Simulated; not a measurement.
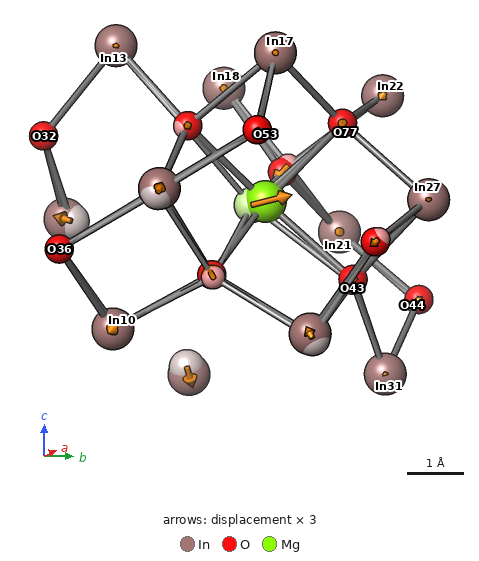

A relaxation of a defect cell of composition In31O47Mg (cell charge −1). The starting structure is drawn faded, the final one solid; orange arrows show the displacements, 3 times their true length.

Style: ball-and-stick. Shown: the atoms within 4.2 Å of the atom that moves most (axes of the cell of the calculation (origin shifted)), from a free direction.

The calculation used DFT, PBEsol, PAW, plane waves. (plane-wave cutoff 420 eV; k-point mesh 1 × 1 × 1; mesh shifted by (0.25, 0.25, 0.25); collinear spin; atoms relaxed in a fixed cell; force threshold 0.03 eV/Å; at most 80 steps)

**What happened in the run?**

The energy falls by 1.191 eV per cell of the calculation in 4 geometry steps. Largest force component: 1.1 eV/Å at the start, 0.019 eV/Å at the end. The atom that moves furthest is the Mg atom (0.28 Å along [3 3 1]). Largest moves by element: Mg 0.28 Å, O 0.26 Å, In 0.16 Å. The cell stays as it was. Some distances before and after: Mg–O 2.259 → 2.039 Å, Mg–O 2.310 → 2.119 Å, Mg–O 2.247 → 2.104 Å, In–O 2.150 → 2.247 Å. Among the angles between lasting bonds that change: In–O–Mg 97.5° → 117.9°, O–Mg–O 163.9° → 146.6°, O–Mg–O 112.9° → 124.9°. The program noted that the starting moments weren't kept.

Limits of the set-up: the cell is charged, on a uniform background, and energies carry no finite-size correction.

Time and hardware: the PBEsol relaxation behind this (79 atoms in its input) took 6.1 s of wall time on one NVIDIA GB200 GPU, with 8 threads of Arm Neoverse V2. Launch command: `dft run in.yaml --threads 8 --pin off --max-ram 118750MiB --runs-dir r --events-out ev --progress --plain --backend cuda --devices 0, --max-vram 170GiB`. The host was shared with other jobs. The program was a development build.
